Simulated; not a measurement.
# One Cr layer on Nb(110): spin-wave dispersion

One layer of Cr on Nb(110), with two substrate layers in the cell. Magnons computed with PBE, from exchange couplings between the atomic moments.

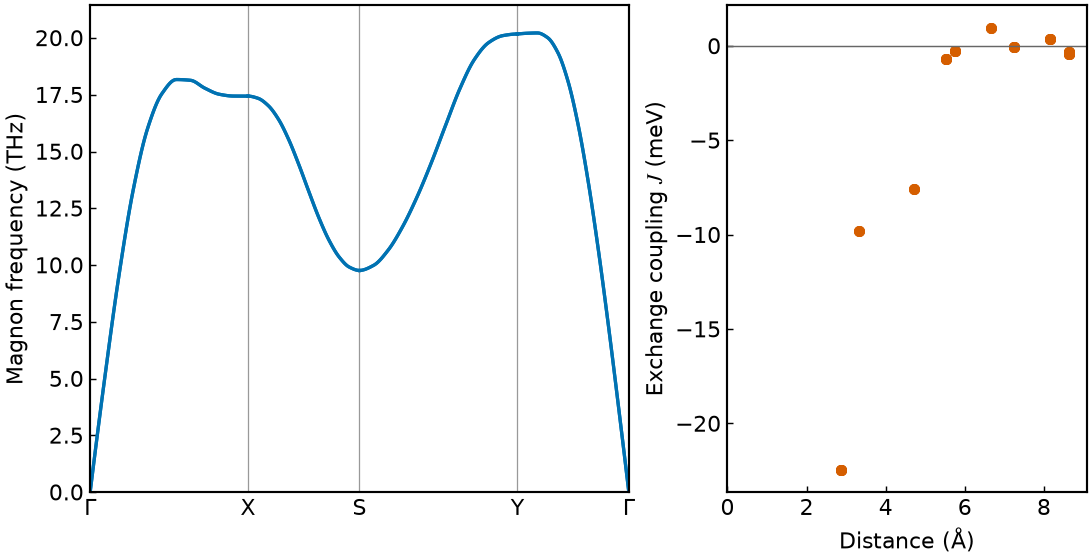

The order computed is antiferromagnetic, with moments of 2.88 μB on Cr. Of the magnetic orders that were compared for this material it has the lowest energy; the real crystal may still order differently. Two branches, one for each magnetic atom of the cell and coinciding, reach up to 20.22 THz, between Y and Γ, about 18 % of the way from Y. From Γ towards X the energy starts out roughly in proportion to the wavevector, as it should in an antiferromagnet. The right-hand panel shows the strongest couplings. The largest, −22.5 meV between Cr atoms 2.88 Å apart, favours antiparallel moments. Energies are minus the sum of J e·e′ over all pairs, each counted twice, with unit vectors e. The energy of a magnon is set by couplings divided by the moment that turns. Here that is 3.2 μB an atom, more than the 2.9 μB inside the region counted as the atom: part of the spin density lies outside it. Spin–orbit coupling, which would open a small gap at Γ, and the damping by electron–hole excitations are left out. In a metal that damping can wash out the upper part of the spectrum.

This is a model film: the layers stand at the distances of touching spheres on the lattice of the substrate and weren't relaxed.

Cost of the run (SCF, exchange couplings and bands, from a saved state, PBE, spin-polarised, Nb2Cr, 6 atoms, k-mesh 6×12×1, cutoff 420 eV): 16 min of wall time on 4 threads of Arm Neoverse V1, shared host. The earlier runs whose files it reads are not counted.
